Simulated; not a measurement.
Geometry relaxation, with input and output: GaAs (part 1 of 4)

- system: GaAs (10 atoms in the cell)
- method: DFT PBE, scalar-relativistic, plane waves, PAW

The run did not end well. It belongs to a series of runs on one base structure; here: zigzag ribbon, 5 formula units a period, edge spins parallel. Figures and captions count atoms from 1; the log counts them from 0 in places.

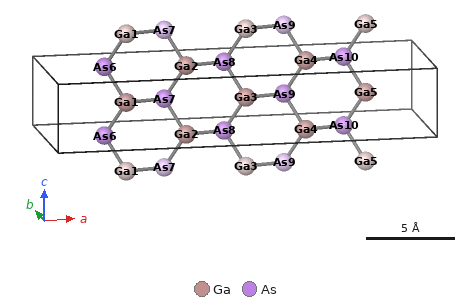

*The starting structure (ball-and-stick view of the cell of the calculation, with the vacuum cut short, seen slightly off an axis; neighbours outside the cell are drawn fainter; atoms are numbered from 1 in the order of the input). An atom can appear more than once, as a periodic image.*

What the run reported

```csv
quantity,value
outcome,stopped at the time limit
hardware,"4 threads of AMD EPYC (Zen 3), 32 GiB of memory available, shared host"
wall time,26 min (CPU time 1.7 h)
peak memory,3.5 GiB
```

The run was cut off by its time limit, so the output is incomplete. The program warns: a screening estimate came out negative during mixing; some starting moments were not kept.

The input
```yaml
crystal:
  lattice:
    - [24.2, 0.0, 0.0]
    - [0.0, 9.9, 0.0]
    - [0.0, 0.0, 4.0437978173]
  atoms:
    - { symbol: Ga, position: [0.2346945729, 0.470756444, 0.5] }
    - { symbol: Ga, position: [0.3794066241, 0.470756444, 0.0] }
    - { symbol: Ga, position: [0.5241186752, 0.470756444, 0.5] }
    - { symbol: Ga, position: [0.6688307263, 0.470756444, 0.0] }
    - { symbol: Ga, position: [0.8135427775, 0.470756444, 0.5], spin: 1.0 }
    - { symbol: As, position: [0.1864572225, 0.529243556, 0.0], spin: 1.0 }
    - { symbol: As, position: [0.3311692737, 0.529243556, 0.5] }
    - { symbol: As, position: [0.4758813248, 0.529243556, 0.0] }
    - { symbol: As, position: [0.6205933759, 0.529243556, 0.5] }
    - { symbol: As, position: [0.7653054271, 0.529243556, 0.0] }
basis:
  ecutwfc: 420
kpoints:
  mp_grid: { grid: [1, 1, 13] }
hamiltonian:
  xc: pbe
scf:
  occupations: { method: gaussian, width: 0.05 }
output:
  forces: true
  stress: true
  eigenvalues: true
  populations: true
  write_density: true
  write_potential: true
  elf: true
  volumetric_format: npy
magnetization:
  spin_polarized: true
relax:
  adjacent_minimum: "off"
  f_tol: 0.02
  max_steps: 45
  cell: { fix: [a, b, alpha, beta, gamma], stress_tol: 0.03 }
```

Launched with:
```bash
dft run input.yaml --threads 4 --pin off --max-ram 11264MiB --backend cpu --events-out ev --progress --plain --runs-dir out
```

Output
```
Engine: dft, x86_64-unknown-linux-gnu
Pseudopotentials: kind: paw
Pseudopotential: Ga, paw, valence charge 13, recommended cutoff 420 eV (normal), Ga.paw
Pseudopotential: As, paw, valence charge 15, recommended cutoff 420 eV (normal), As.paw
Functional definition: PBE
  parameter kappa = 0.804
  parameter beta = 0.06672455060314922
  exchange = pbe_x(kappa = kappa, mu = beta*pi^2/3)
  correlation = pbe_c(beta = beta)
Crystal: 10 atoms, lattice volume = 968.813 Å³
Basis set: ecut = 420 eV, 18961 PW (Γ), exchange–correlation on 324×144×60 points (8 copies of the dense FFT grid, shifted against one another)
Bands: 86, of which v1, the nominal top of the filled ones, is band 70 counted from 1 (69 counted from 0)
Symmetry: 2 space group operations
Space group: Pm (ITA 6), of the structure as read, at distance tolerance 9.9e-5 Å
Magnetic group: BNS 6.18 (UNI 25), of the structure as read, at distance tolerance 9.9e-5 Å
k-points: 7 of 13
Non-local potential: Ga, projectors of the file, l = 0: 2, l = 1: 2, l = 2: 3, l = 3: 1
Non-local potential: As, projectors of the file, l = 0: 2, l = 1: 2, l = 2: 3, l = 3: 1
PAW form: soft (Blöchl's): semilocal exchange-correlation on the pseudo side does not see the compensation charge
PAW one-centre angular grid: Ga, 590 points (default); XC on 64 Gauss nodes
PAW one-centre angular grid: As, 590 points (default); XC on 64 Gauss nodes
Initial density: superposition of atomic densities (neutral atoms: chi_scale 0, normalization atom)
Starting moments: Σ|m| = 2 μB on 2 of 10 sites
Initial wavefunctions: pseudopotential atomic-orbital guess
Functional: x = pbe(κ = 0.804, μ = 0.2195149727645171), c = pbe(β = 0.06672455060314922)
SCF iter   1: F=—  HF=-43194.648379 eV  |F-HF|=—  |Δ(HF+E_count)|=         —  Δρ=2.19e-2 (↑2.10e-2 ↓2.19e-2)  dr2=1.69e1  dr2_m=3.24e0  M=0.002 μB ∫|m|=0.199 μB  β_m=0.30  ethr=3.10e-3  ⟨swp⟩=6.8  Hψ=4888  notcnv=0  defer=8
preconditioner: auto → Resta (q_TF=auto, 1.976 Å⁻¹)  ε∞=1.7  [insulator: Δε(μ)=0.171 eV  Ē_g=13.465 eV  σ=0.050 eV  W_gap=0.98  n_scr=130 (ndim 8)  ℏωp=11.3 eV  f_vac=0.648  D(μ)=0.19/eV (n_scr^D=0)  ε∞_Penn≈1.7  vacuum switching on, ρ_ref=1.3e-2 e/Å³]
spin=Collinear: Resta preconditioning applied to the charge; magnetization (m = ρ↑ − ρ↓) channel mixes plain (no charge-response kernel on spin).
SCF iter   2: F=—  HF=-43203.978057 eV  |F-HF|=—  |Δ(HF+E_count)|=    9.33e0  Δρ=2.05e-2 (↑2.05e-2 ↓2.00e-2)  dr2=2.68e2  dr2_m=1.60e0  M=0.171 μB ∫|m|=0.224 μB  β_m=0.30  ethr=3.10e-3  ⟨swp⟩=3.6  Hψ=1795  notcnv=0  defer=135
preconditioner: auto → LDOS  [metal: Δε(μ)=0.031 eV  Ē_g=13.598 eV  σ=0.050 eV  W_gap=0.33  n_scr=130 (ndim 8)  ℏωp=11.3 eV  f_vac=0.654  D(μ)=5.69/eV (n_scr^D=20)]
spin=Collinear: LDOS preconditioning applied to the charge; magnetization (m = ρ↑ − ρ↓) channel mixes plain (no charge-response kernel on spin).
SCF iter   3: F=—  HF=-43193.483094 eV  |F-HF|=—  |Δ(HF+E_count)|=    1.05e1  Δρ=1.14e-2 (↑1.14e-2 ↓1.13e-2)  dr2=5.27e0  dr2_m=7.92e-1  M=0.385 μB ∫|m|=0.400 μB  β_m=0.30  ethr=3.10e-3  ⟨swp⟩=3.0  Hψ=1617  notcnv=0  defer=119
SCF iter   4: F=—  HF=-43193.071134 eV  |F-HF|=—  |Δ(HF+E_count)|=   4.12e-1  Δρ=7.45e-3 (↑7.21e-3 ↓7.45e-3)  dr2=3.18e0  dr2_m=3.94e-1  M=0.295 μB ∫|m|=0.330 μB  β_m=0.30  ethr=3.10e-3  ⟨swp⟩=3.1  Hψ=1535  notcnv=0  defer=120
SCF iter   5: F=—  HF=-43192.969611 eV  |F-HF|=—  |Δ(HF+E_count)|=   1.02e-1  Δρ=4.94e-3 (↑4.89e-3 ↓4.94e-3)  dr2=3.23e-1  dr2_m=1.95e-1  M=0.366 μB ∫|m|=0.383 μB  β_m=0.30  ethr=2.27e-3  ⟨swp⟩=2.1  Hψ=1145  notcnv=0  defer=120
SCF iter   6: F=—  HF=-43192.983203 eV  |F-HF|=—  |Δ(HF+E_count)|=   1.36e-2  Δρ=3.48e-3 (↑3.48e-3 ↓3.35e-3)  dr2=1.88e-1  dr2_m=9.81e-2  M=0.369 μB ∫|m|=0.395 μB  β_m=0.30  ethr=2.31e-4  ⟨swp⟩=2.1  Hψ=1378  notcnv=0  defer=120
SCF iter   7: F=—  HF=-43193.004706 eV  |F-HF|=—  |Δ(HF+E_count)|=   2.15e-2  Δρ=2.79e-3 (↑2.48e-3 ↓2.79e-3)  dr2=5.38e-1  dr2_m=5.18e-2  M=0.484 μB ∫|m|=0.517 μB  β_m=0.30  ethr=1.35e-4  ⟨swp⟩=2.1  Hψ=1307  notcnv=0  defer=113
SCF iter   8: F=—  HF=-43193.000884 eV  |F-HF|=—  |Δ(HF+E_count)|=   3.82e-3  Δρ=1.91e-3 (↑1.91e-3 ↓1.78e-3)  dr2=1.05e-2  dr2_m=2.95e-2  M=0.588 μB ∫|m|=0.611 μB  β_m=0.30  ethr=1.35e-4  ⟨swp⟩=1.3  Hψ=1095  notcnv=0  defer=113
SCF iter   9: F=—  HF=-43193.014707 eV  |F-HF|=—  |Δ(HF+E_count)|=   1.38e-2  Δρ=1.77e-3 (↑1.36e-3 ↓1.77e-3)  dr2=1.83e-1  dr2_m=1.94e-2  M=0.677 μB ∫|m|=0.713 μB  β_m=0.30  ethr=7.50e-6  ⟨swp⟩=2.0  Hψ=1393  notcnv=0  defer=113
SCF iter  10: F=—  HF=-43193.023869 eV  |F-HF|=—  |Δ(HF+E_count)|=   9.16e-3  Δρ=1.47e-3 (↑1.47e-3 ↓1.20e-3)  dr2=1.04e-2  dr2_m=1.55e-2  M=0.760 μB ∫|m|=0.801 μB  β_m=0.30  ethr=7.50e-6  ⟨swp⟩=2.0  Hψ=1386  notcnv=0  defer=113
SCF iter  11: F=—  HF=-43193.036401 eV  |F-HF|=—  |Δ(HF+E_count)|=   1.25e-2  Δρ=1.12e-3 (↑1.08e-3 ↓1.12e-3)  dr2=3.16e-3  dr2_m=1.03e-2  M=0.788 μB ∫|m|=0.844 μB  β_m=0.30  ethr=7.41e-6  ⟨swp⟩=2.0  Hψ=1452  notcnv=0  defer=113
SCF iter  12: F=—  HF=-43193.046403 eV  |F-HF|=—  |Δ(HF+E_count)|=   1.00e-2  Δρ=9.41e-4 (↑8.46e-4 ↓9.41e-4)  dr2=1.29e-2  dr2_m=6.90e-3  M=0.804 μB ∫|m|=0.880 μB  β_m=0.30  ethr=2.26e-6  ⟨swp⟩=2.0  Hψ=1804  notcnv=0  defer=113
Mixer restart at iter 12: flushing history
spin-set hold released at iteration 12 (site moments contracting): the magnetisation degrees of freedom join the quasi-Newton model from the next iteration; the mixer history was flushed
SCF iter  13: F=—  HF=-43193.053072 eV  |F-HF|=—  |Δ(HF+E_count)|=   6.67e-3  Δρ=7.77e-4 (↑6.22e-4 ↓7.77e-4)  dr2=1.52e-2  dr2_m=4.18e-3  M=0.799 μB ∫|m|=0.901 μB  β_m=0.65  ethr=2.26e-6  ⟨swp⟩=2.0  Hψ=1344  notcnv=0  defer=113
SCF iter  14: F=—  HF=-43193.061529 eV  |F-HF|=—  |Δ(HF+E_count)|=   8.46e-3  Δρ=4.68e-4 (↑2.07e-4 ↓4.68e-4)  dr2=1.62e-2  dr2_m=9.32e-4  M=0.770 μB ∫|m|=0.967 μB  β_m=0.82  ethr=2.26e-6  ⟨swp⟩=2.3  Hψ=1816  notcnv=0  defer=113
SCF iter  15: F=—  HF=-43193.066106 eV  |F-HF|=—  |Δ(HF+E_count)|=   4.58e-3  Δρ=1.87e-4 (↑1.48e-4 ↓1.87e-4)  dr2=1.14e-3  dr2_m=1.81e-4  M=0.618 μB ∫|m|=1.135 μB  β_m=0.77  ethr=2.26e-6  ⟨swp⟩=2.9  Hψ=1916  notcnv=0  defer=112
SCF iter  16: F=—  HF=-43193.066702 eV  |F-HF|=—  |Δ(HF+E_count)|=   5.96e-4  Δρ=1.17e-4 (↑8.84e-5 ↓1.17e-4)  dr2=8.33e-4  dr2_m=4.83e-5  M=0.605 μB ∫|m|=1.153 μB  β_m=0.63  ethr=8.18e-7  ⟨swp⟩=2.0  Hψ=1893  notcnv=0  defer=112
SCF iter  17: F=—  HF=-43193.066694 eV  |F-HF|=—  |Δ(HF+E_count)|=   8.26e-6  Δρ=5.56e-5 (↑4.27e-5 ↓5.56e-5)  dr2=3.76e-5  dr2_m=1.93e-5  M=0.593 μB ∫|m|=1.167 μB  β_m=0.75  ethr=5.95e-7  ⟨swp⟩=2.0  Hψ=1653  notcnv=0  defer=112
SCF iter  18: F=—  HF=-43193.066959 eV  |F-HF|=—  |Δ(HF+E_count)|=   2.66e-4  Δρ=3.40e-5 (↑3.40e-5 ↓2.97e-5)  dr2=2.23e-5  dr2_m=7.83e-6  M=0.579 μB ∫|m|=1.183 μB  β_m=0.69  ethr=2.68e-8  ⟨swp⟩=2.9  Hψ=1787  notcnv=0  defer=113
SCF iter  19: F=—  HF=-43193.066997 eV  |F-HF|=—  |Δ(HF+E_count)|=   3.76e-5  Δρ=2.98e-5 (↑2.98e-5 ↓2.27e-5)  dr2=9.47e-6  dr2_m=5.86e-6  M=0.572 μB ∫|m|=1.192 μB  β_m=0.84  ethr=1.59e-8  ⟨swp⟩=2.1  Hψ=1663  notcnv=0  defer=113
SCF iter  20: F=—  HF=-43193.067020 eV  |F-HF|=—  |Δ(HF+E_count)|=   2.28e-5  Δρ=2.70e-5 (↑2.70e-5 ↓2.10e-5)  dr2=4.84e-6  dr2_m=4.90e-6  M=0.567 μB ∫|m|=1.199 μB  β_m=0.92  ethr=6.77e-9  ⟨swp⟩=2.4  Hψ=1615  notcnv=0  defer=113
SCF iter  21: F=—  HF=-43193.067063 eV  |F-HF|=—  |Δ(HF+E_count)|=   4.34e-5  Δρ=2.56e-5 (↑2.56e-5 ↓1.96e-5)  dr2=7.93e-6  dr2_m=4.05e-6  M=0.555 μB ∫|m|=1.212 μB  β_m=0.31  ethr=3.46e-9  ⟨swp⟩=3.0  Hψ=2234  notcnv=0  defer=113
SCF iter  22: F=—  HF=-43193.067101 eV  |F-HF|=—  |Δ(HF+E_count)|=   3.79e-5  Δρ=2.77e-5 (↑2.77e-5 ↓1.95e-5)  dr2=7.70e-6  dr2_m=4.54e-6  M=0.542 μB ∫|m|=1.226 μB  β_m=0.58  ethr=3.46e-9  ⟨swp⟩=3.0  Hψ=2181  notcnv=0  defer=113
SCF iter  23: F=—  HF=-43193.067196 eV  |F-HF|=—  |Δ(HF+E_count)|=   9.48e-5  Δρ=3.91e-5 (↑3.91e-5 ↓2.93e-5)  dr2=1.32e-5  dr2_m=9.54e-6  M=0.515 μB ∫|m|=1.257 μB  β_m=0.44  ethr=3.46e-9  ⟨swp⟩=3.4  Hψ=2489  notcnv=0  defer=113
SCF iter  24: F=-43193.067457 eV  HF=-43193.067397 eV  |F-HF|=6.02e-5  |Δ(HF+E_count)|=   2.02e-4  Δρ=6.76e-5 (↑6.76e-5 ↓5.34e-5)  dr2=2.73e-5  dr2_m=3.06e-5  M=0.476 μB ∫|m|=1.300 μB  β_m=0.48  ethr=3.46e-9  ⟨swp⟩=3.5  Hψ=2567  notcnv=0  defer=113  recentre
SCF iter  25: F=-43193.067457 eV  HF=-43193.067397 eV  |F-HF|=6.04e-5  |Δ(HF+E_count)|=   6.83e-7  Δρ=6.73e-5 (↑6.73e-5 ↓5.32e-5)  dr2=2.67e-5  dr2_m=3.05e-5  M=0.476 μB ∫|m|=1.300 μB  β_m=0.28  ethr=3.46e-9  ⟨swp⟩=1.0  Hψ=1090  notcnv=0  defer=113
SCF iter  26: F=-43193.067892 eV  HF=-43193.067734 eV  |F-HF|=1.58e-4  |Δ(HF+E_count)|=   3.38e-4  Δρ=1.03e-4 (↑1.03e-4 ↓8.53e-5)  dr2=5.18e-5  dr2_m=7.47e-5  M=0.434 μB ∫|m|=1.347 μB  β_m=0.40  ethr=3.46e-9  ⟨swp⟩=3.5  Hψ=2564  notcnv=0  defer=113
SCF iter  27: F=-43193.069123 eV  HF=-43193.068807 eV  |F-HF|=3.16e-4  |Δ(HF+E_count)|=   1.07e-3  Δρ=1.51e-4 (↑1.51e-4 ↓1.36e-4)  dr2=1.61e-4  dr2_m=1.70e-4  M=0.359 μB ∫|m|=1.434 μB  β_m=0.98  ethr=3.46e-9  ⟨swp⟩=4.0  Hψ=2731  notcnv=0  defer=113
SCF iter  28: F=-43193.069689 eV  HF=-43193.070378 eV  |F-HF|=6.89e-4  |Δ(HF+E_count)|=   1.57e-3  Δρ=9.18e-5 (↑5.60e-5 ↓9.18e-5)  dr2=8.17e-4  dr2_m=3.09e-5  M=0.298 μB ∫|m|=1.524 μB  β_m=0.85  ethr=3.46e-9  ⟨swp⟩=4.3  Hψ=2920  notcnv=0  defer=113
SCF iter  29: F=-43193.068699 eV  HF=-43193.070664 eV  |F-HF|=1.96e-3  |Δ(HF+E_count)|=   2.86e-4  Δρ=1.47e-4 (↑1.18e-4 ↓1.47e-4)  dr2=2.40e-3  dr2_m=6.43e-5  M=0.180 μB ∫|m|=1.667 μB  β_m=0.83  ethr=3.46e-9  ⟨swp⟩=4.6  Hψ=3127  notcnv=0  defer=114  recentre
SCF iter  30: F=-43193.067411 eV  HF=-43193.067360 eV  |F-HF|=5.14e-5  |Δ(HF+E_count)|=   3.30e-3  Δρ=6.16e-5 (↑6.16e-5 ↓5.05e-5)  dr2=2.00e-5  dr2_m=2.68e-5  M=0.482 μB ∫|m|=1.294 μB  β_m=0.85  ethr=3.46e-9  ⟨swp⟩=5.8  Hψ=4076  notcnv=0  defer=114  recentre
SCF iter  31: F=-43193.069784 eV  HF=-43193.069465 eV  |F-HF|=3.18e-4  |Δ(HF+E_count)|=   2.11e-3  Δρ=1.38e-4 (↑1.38e-4 ↓1.23e-4)  dr2=7.18e-5  dr2_m=1.44e-4  M=0.330 μB ∫|m|=1.470 μB  β_m=0.85  ethr=3.46e-9  ⟨swp⟩=4.6  Hψ=3455  notcnv=0  defer=114
SCF iter  32: F=-43193.067435 eV  HF=-43193.067389 eV  |F-HF|=4.63e-5  |Δ(HF+E_count)|=   2.08e-3  Δρ=6.57e-5 (↑6.57e-5 ↓5.43e-5)  dr2=3.49e-5  dr2_m=3.09e-5  M=0.477 μB ∫|m|=1.299 μB  β_m=0.65  ethr=3.46e-9  ⟨swp⟩=4.6  Hψ=3344  notcnv=0  defer=114  recentre
SCF iter  33: F=-43193.069967 eV  HF=-43193.070445 eV  |F-HF|=4.79e-4  |Δ(HF+E_count)|=   3.06e-3  Δρ=5.02e-5 (↑5.02e-5 ↓4.85e-5)  dr2=5.32e-4  dr2_m=7.61e-6  M=0.251 μB ∫|m|=1.580 μB  β_m=0.80  ethr=3.46e-9  ⟨swp⟩=5.6  Hψ=3933  notcnv=0  defer=114
SCF iter  34: F=-43193.070310 eV  HF=-43193.070467 eV  |F-HF|=1.58e-4  |Δ(HF+E_count)|=   2.19e-5  Δρ=7.60e-5 (↑7.60e-5 ↓4.29e-5)  dr2=2.70e-4  dr2_m=1.60e-5  M=0.184 μB ∫|m|=1.652 μB  β_m=0.90  ethr=3.46e-9  ⟨swp⟩=4.0  Hψ=2845  notcnv=0  defer=114
SCF iter  35: F=-43193.070402 eV  HF=-43193.070413 eV  |F-HF|=1.10e-5  |Δ(HF+E_count)|=   5.41e-5  Δρ=2.03e-5 (↑1.63e-5 ↓2.03e-5)  dr2=1.52e-5  dr2_m=7.53e-7  M=0.259 μB ∫|m|=1.563 μB  β_m=0.82  ethr=3.46e-9  ⟨swp⟩=4.0  Hψ=2737  notcnv=0  defer=114
SCF iter  36: F=-43193.069581 eV  HF=-43193.069379 eV  |F-HF|=2.02e-4  |Δ(HF+E_count)|=   1.03e-3  Δρ=1.40e-4 (↑1.40e-4 ↓1.16e-4)  dr2=1.77e-4  dr2_m=1.41e-4  M=0.332 μB ∫|m|=1.460 μB  β_m=0.82  ethr=3.46e-9  ⟨swp⟩=4.7  Hψ=3225  notcnv=0  defer=114  recentre
SCF iter  37: F=-43193.070402 eV  HF=-43193.070416 eV  |F-HF|=1.41e-5  |Δ(HF+E_count)|=   1.04e-3  Δρ=1.31e-5 (↑1.31e-5 ↓1.17e-5)  dr2=1.33e-5  dr2_m=2.07e-7  M=0.237 μB ∫|m|=1.589 μB  β_m=0.63  ethr=3.46e-9  ⟨swp⟩=4.7  Hψ=3592  notcnv=0  defer=114
SCF iter  38: F=-43193.070412 eV  HF=-43193.070412 eV  |F-HF|=1.03e-7  |Δ(HF+E_count)|=   4.35e-6  Δρ=3.94e-6 (↑3.94e-6 ↓3.94e-6)  dr2=3.40e-7  dr2_m=9.15e-8  M=0.245 μB ∫|m|=1.580 μB  β_m=0.77  ethr=3.46e-9  ⟨swp⟩=2.6  Hψ=1963  notcnv=0  defer=114
SCF iter  39: F=-43193.070412 eV  HF=-43193.070412 eV  |F-HF|=1.20e-7  |Δ(HF+E_count)|=   3.27e-7  Δρ=1.55e-6 (↑1.54e-6 ↓1.55e-6)  dr2=1.51e-7  dr2_m=7.56e-9  M=0.249 μB ∫|m|=1.575 μB  β_m=0.67  ethr=2.43e-10  ⟨swp⟩=3.0  Hψ=2284  notcnv=0  defer=114
SCF iter  40: F=-43193.070412 eV  HF=-43193.070412 eV  |F-HF|=8.69e-9  |Δ(HF+E_count)|=   7.27e-9  Δρ=5.72e-7 (↑5.72e-7 ↓4.91e-7)  dr2=1.58e-8  dr2_m=8.79e-10  M=0.251 μB ∫|m|=1.573 μB  β_m=0.62  ethr=7.14e-11  ⟨swp⟩=20.0  Hψ=9162  notcnv=0
SCF iter  41: F=-43193.070412 eV  HF=-43193.070412 eV  |F-HF|=6.18e-10  |Δ(HF+E_count)|=   1.98e-9  Δρ=3.29e-7 (↑3.29e-7 ↓2.57e-7)  dr2=5.32e-9  dr2_m=3.87e-10  M=0.251 μB ∫|m|=1.573 μB  β_m=0.70  ethr=1.13e-11  ⟨swp⟩=8.9  Hψ=6797  notcnv=0
SCF iter  42: F=-43193.070412 eV  HF=-43193.070412 eV  |F-HF|=5.17e-10  |Δ(HF+E_count)|=   4.06e-9  Δρ=2.17e-7 (↑2.17e-7 ↓1.72e-7)  dr2=2.55e-9  dr2_m=2.10e-10  M=0.251 μB ∫|m|=1.573 μB  ethr=3.80e-12  ⟨swp⟩=8.9  Hψ=6821  notcnv=0
at 8 of the mixer's solves, the last at iteration 33, it left a direction of its history that read negative out of its fit and stepped the other way along it
SCF 1 converged in 42 iterations: F = -43193.070412 eV  dr2 = 2.55e-9
  greatest PAW one-centre occupation: 0.999 electrons in one spin orbital (limit 2), on the As atom at site 5 (counted from 0), in its partial waves of l = 2
relax step   1: F+E_penalty+E_count = -43193.07041188 eV  Δ(F+E_penalty+E_count) = +0.000e0 eV  max|allowed force component| = 3.808e-1 eV/Å  Δτ_max = 0.0000 Å  P = +0.141 GPa  Ω = 968.813 Å³  fix = [a, b, alpha, beta, gamma]  reactions: a +0.269, b +0.046 GPa; gamma -0.042 GPa/rad  (42 SCF iters, dr2 threshold 1.00e-7 eV, accepted)
Crystal: 10 atoms, lattice volume = 969.577 Å³
Basis set: ecut = 420 eV, 18977 PW (Γ), exchange–correlation on 324×144×60 points (8 copies of the dense FFT grid, shifted against one another)
Initial density: handed on by an earlier stage of this run
Starting moments: Σ|m| = 2 μB on 2 of 10 sites; this step starts from the density that it was given
Initial wavefunctions: those handed on with the density
iter 1 solved again at ethr=3.29e-5 eV; its pass at ethr=3.10e-3 eV (dr2=4.60e-2 eV) is discarded
```
